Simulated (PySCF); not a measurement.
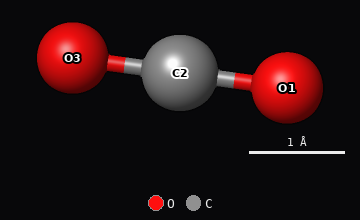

*The structure as given in the input (ball-and-stick view, seen at an oblique angle; atoms are numbered from 1 in the order of the input).*

Bond lengths as drawn: C–O 1.14 Å.

## Energy and gradient calculation, with input and output: CO$_{2}$

CO$_{2}$, computed with HF/STO-3G, RHF (PySCF 2.14.0).

The geometry comes from this level: GFN2-xTB. Figures and captions count atoms from 1; the log counts them from 0 in places.

**The input (calc.py)**
```python
from pyscf import gto

mol = gto.Mole()
mol.atom = '''
O      0.367370    -1.079490     0.087210
C      0.000170     0.000090     0.000100
O     -0.367540     1.079400    -0.087300
'''
mol.basis = 'sto-3g'
mol.charge = 0
mol.spin = 0
mol.max_memory = 1860
mol.verbose = 3
mol.build()

mf = mol.RHF()
mf.conv_tol = 1e-10
mf.kernel()
if not mf.converged:
    mf = mf.newton().run(mf.mo_coeff, mf.mo_occ)

energy = mf.e_tot
print(f'total energy: {energy:.8f} hartree')
grad = mf.nuc_grad_method().kernel()
dip = mf.dip_moment()
pop, q = mf.mulliken_pop()
```

Machine: 1 thread of Intel Xeon @ 2.70GHz, 189 GiB of memory available, shared host.

Run as:
```bash
OMP_NUM_THREADS=1 python calc.py
```

**What the program printed**
```
converged SCF energy = -185.058737331373
total energy: -185.05873733 hartree
--------------- RHF gradients ---------------
         x                y                z
0 O    -0.0388525485     0.1141131712    -0.0092278452
1 C    -0.0000497928     0.0001882179    -0.0000078171
2 O     0.0389023412    -0.1143013890     0.0092356623
----------------------------------------------
Dipole moment(X, Y, Z, Debye):  0.00067,  0.00057,  0.00040
 ** Mulliken pop  **
pop of  0 O 1s            1.99774
pop of  0 O 2s            1.84908
pop of  0 O 2px           1.53043
pop of  0 O 2py           1.30403
pop of  0 O 2pz           1.55830
pop of  1 C 1s            1.99568
pop of  1 C 2s            0.92441
pop of  1 C 2px           0.87606
pop of  1 C 2py           0.84478
pop of  1 C 2pz           0.87992
pop of  2 O 1s            1.99774
pop of  2 O 2s            1.84906
pop of  2 O 2px           1.53015
pop of  2 O 2py           1.30441
pop of  2 O 2pz           1.55821
 ** Mulliken atomic charges  **
charge of    0O =     -0.23958
charge of    1C =      0.47915
charge of    2O =     -0.23958
```

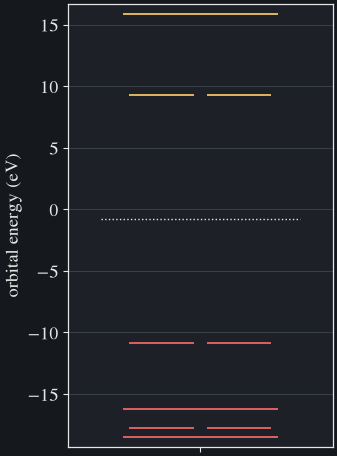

*Orbital energies near the frontier; the dotted line parts filled from empty levels, and levels within 0.02 eV of each other stand side by side.*

Highest filled −10.83 eV, lowest empty 9.30 eV, 20.13 eV apart.

**Results in brief**

```tsv
quantity	value
outcome	converged
total energy	−185.058737 hartree
basis functions	15
largest force	6.227 eV/Å
HOMO	−10.83 eV
LUMO	9.30 eV
dipole moment	0.00 D
wall time	1.1 s
peak memory	0.12 GiB
```
